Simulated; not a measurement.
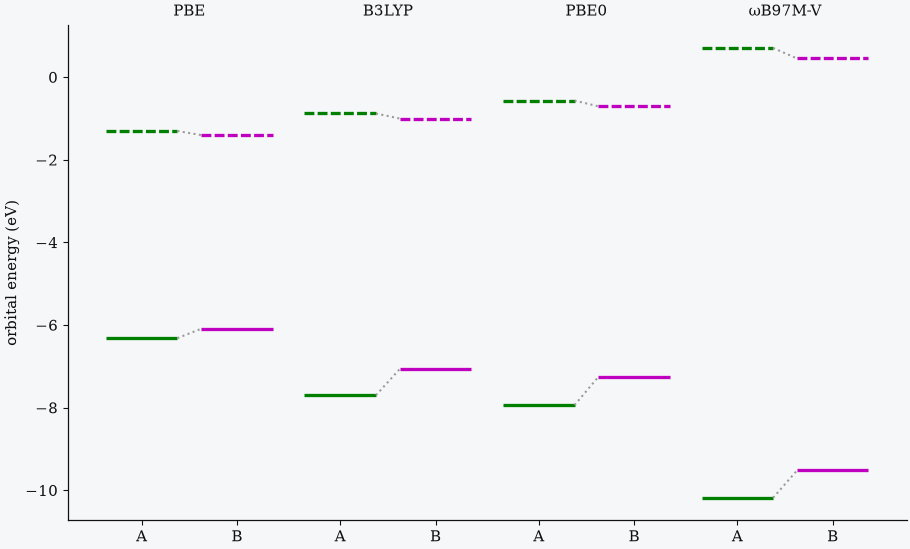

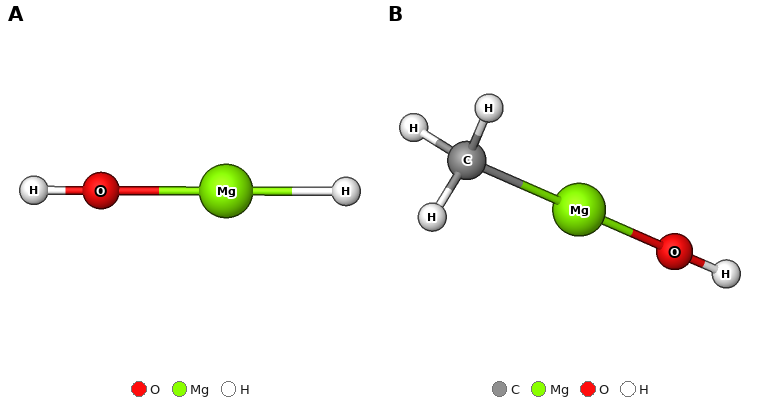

One change: A, MgH₂O (SMILES [OH][MgH]), becomes B, CH₄MgO (SMILES [CH3][Mg][OH]). H on Mg is replaced by CH₃. HOMO (solid) and LUMO (dashed) computed in def2-TZVPP at PBE0-D4/def2-TZVP geometries, both minima by their frequencies, gas phase. Empty levels above zero depend strongly on the basis.

Q: What does the change do to HOMO and LUMO?

A: PBE: the HOMO rises by 0.23 eV, the LUMO falls by 0.10 eV, and the separation goes from 5.02 to 4.69 eV. B3LYP: the HOMO rises by 0.64 eV, the LUMO falls by 0.12 eV, and the separation goes from 6.82 to 6.06 eV. PBE0: the HOMO rises by 0.68 eV, the LUMO falls by 0.14 eV, and the separation goes from 7.37 to 6.55 eV. ωB97M-V: the HOMO rises by 0.66 eV, the LUMO falls by 0.26 eV, and the separation goes from 10.89 to 9.97 eV.

Q: Do the functionals agree on the effect?

A: They agree on the direction for both levels; the HOMO shift lies between 0.23 and 0.68 eV and the LUMO shift between −0.26 and −0.10 eV, while the separations themselves differ by up to 5.9 eV between functionals.
